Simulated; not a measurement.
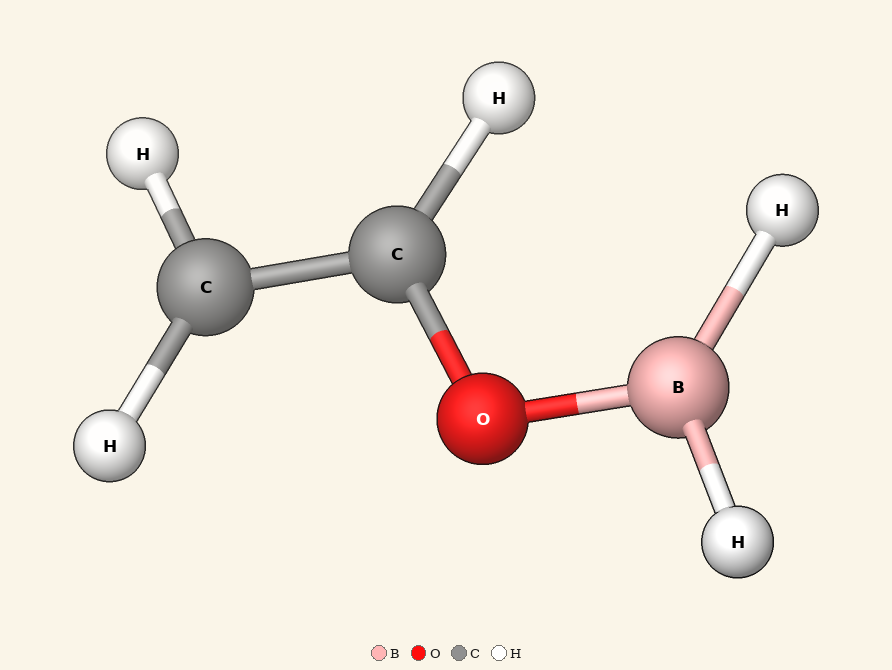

The picture shows the input geometry.

Input:

```yaml
crystal:
  periodic: [false, false, false]
  atoms:
    - {symbol: B, position_ang: [-0.167981, 1.455183, -0.240783]}
    - {symbol: O, position_ang: [0.121437, 0.425851, -0.635898]}
    - {symbol: C, position_ang: [-0.023318, -0.408723, 0.298441]}
    - {symbol: C, position_ang: [0.264815, -1.412060, -0.101161]}
    - {symbol: H, position_ang: [-0.005267, 2.122754, -1.141288]}
    - {symbol: H, position_ang: [-0.567060, 1.656606, 0.966716]}
    - {symbol: H, position_ang: [-0.388360, -0.177554, 1.375074]}
    - {symbol: H, position_ang: [0.139623, -2.054644, 0.664382]}
    - {symbol: H, position_ang: [0.626111, -1.607413, -1.185485]}
basis:
  gaussian: {orbitals: def2-SVP}
hamiltonian: {xc: pbe, dispersion: d4}
relax: {f_tol: 0.03, max_steps: 250}
```

It was started with:

```sh
dft run in.yaml --threads 2 --pin off --events-out ev --progress --plain --max-ram 4352MiB
```

What the program printed (its end):

```
903 factors; their error is unknown
mean field -4868.73354642 eV, -178.9226576850 hartree, gradient 1.3e-5 eV, S^2 0.000000; 1 other end points of the search recorded, 0 dependent functions left out
the calculation of the forces begins
reference -4868.73358030 eV, -178.9226589299 hartree; 15, 15 occupied and 66, 66 virtual orbitals, 903 factors
Total energy: -4868.85802108 eV, -178.9272320442 hartree
Atom 0 at    -0.222688     1.818190    -0.259194 Å, force    -0.000099    -0.000507     0.000259 eV/Å
Atom 1 at     0.090443     0.535538    -0.588813 Å, force    -0.000111     0.001111    -0.000192 eV/Å
Atom 2 at    -0.004809    -0.511972     0.296743 Å, force    -0.000488    -0.001025    -0.000630 eV/Å
Atom 3 at     0.311809    -1.762820    -0.065451 Å, force     0.000930     0.000287     0.000338 eV/Å
Atom 4 at    -0.093235     2.644889    -1.138424 Å, force     0.000394    -0.000011    -0.000088 eV/Å
Atom 5 at    -0.608696     2.078827     0.869741 Å, force    -0.000006     0.000220    -0.000025 eV/Å
Atom 6 at    -0.357271    -0.235620     1.307929 Å, force    -0.000073    -0.000335    -0.000054 eV/Å
Atom 7 at     0.226095    -2.580448     0.662543 Å, force     0.000150     0.000122     0.000328 eV/Å
Atom 8 at     0.658352    -1.986584    -1.085075 Å, force    -0.000696     0.000137     0.000063 eV/Å
Dipole moment:    -0.019229    -0.194701     0.169718 e Å
```

Timing: the run behind this (9 atoms in its input) took 11 s of wall time on 2 threads of Arm Neoverse V2. The host was shared, so the time is rough. The program was a development build.
